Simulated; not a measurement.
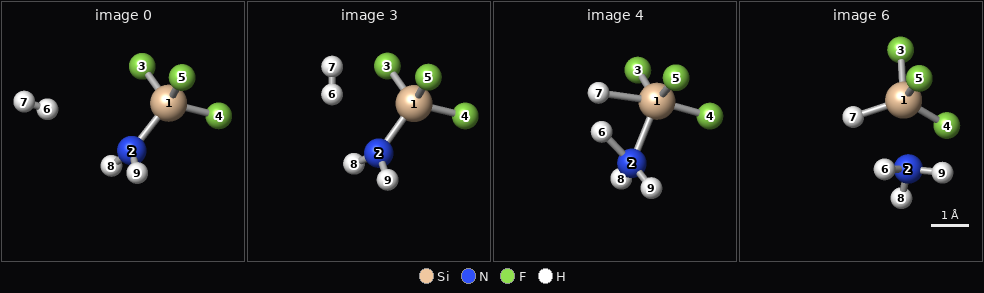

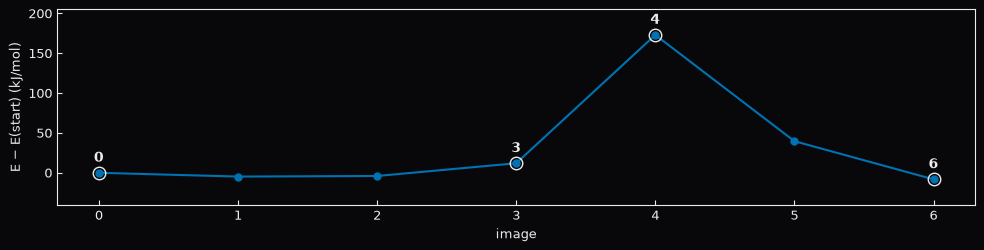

A nudged-elastic-band calculation for SiNH4F3, made up of SiNH₂F₃ and H₂. Images are numbered from 0 (start) to 6 (end). Style: ball-and-stick. Shown from a free direction.

All numbers below come from RKS PBE0-D4/def2-SVP. Settings: 5 movable images; climbing image.

Q: Read off the barrier and say what moves.

A: The highest point, image 4, lies 173.0 kJ/mol above the start and 181.3 kJ/mol above the end; the end is at −8.2 kJ/mol relative to the start. Breaking: H6–H7 (0.75 → 1.07 at the top → 2.69 Å), Si1–N2 (1.67 → 1.84 at the top → 2.21 Å). Forming: N2–H6 (2.86 → 1.28 at the top → 1.01 Å), Si1–H7 (4.38 → 1.75 at the top → 1.47 Å). The band converged in 19 iterations. The largest component of the band force went from 4.5 to 0.025 eV/Å. The climbing image converged on the top of the path. The largest force component is 1.00 eV/Å at the start and 0.83 eV/Å at the end; unless such forces sit on atoms held in place, that end is no minimum, and the barrier measured from it can be far off.

Limits of the set-up: the start holds two separate molecules, 2.9 Å apart at their closest, whose relative position is a soft coordinate.

Cost: 2.5 min on 4 threads of Intel Xeon Platinum 8259CL @ 2.50GHz, with other jobs on the host.
